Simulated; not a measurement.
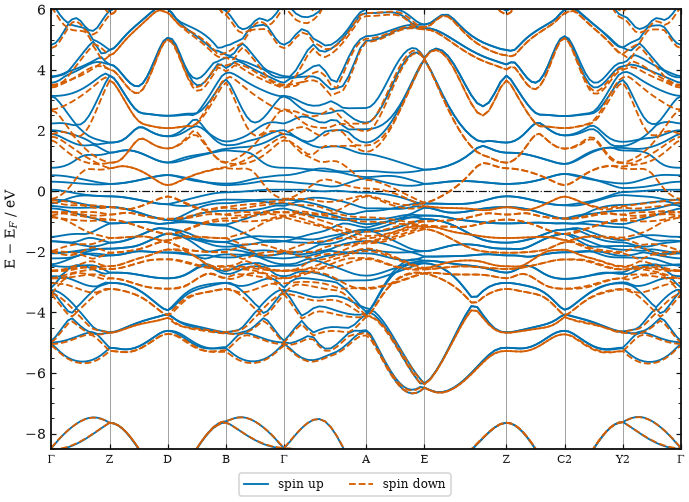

Band structure. Energies are counted from the Fermi level. The path runs straight from each named point to the next.

System: FeCoGe2, space group P2_1, 8 atoms in the cell.

Computed with an electronic-structure code: DFT PBE, scalar-relativistic, plane waves, PAW, spin-polarised, 8×8×8 k mesh, 420 eV cutoff.

**Does this material conduct, going by its bands?**

A metal: bands cross the Fermi level along this path.

The structure is an invented one, so it need not be a known or stable phase.

Time and hardware: the run behind this (8 atoms in its input, 3 SCF iterations) took 5.2 min (wall time) on 4 threads of Arm Neoverse V2, with a peak memory of 2.3 GiB. The host was shared, and the program was a development build.
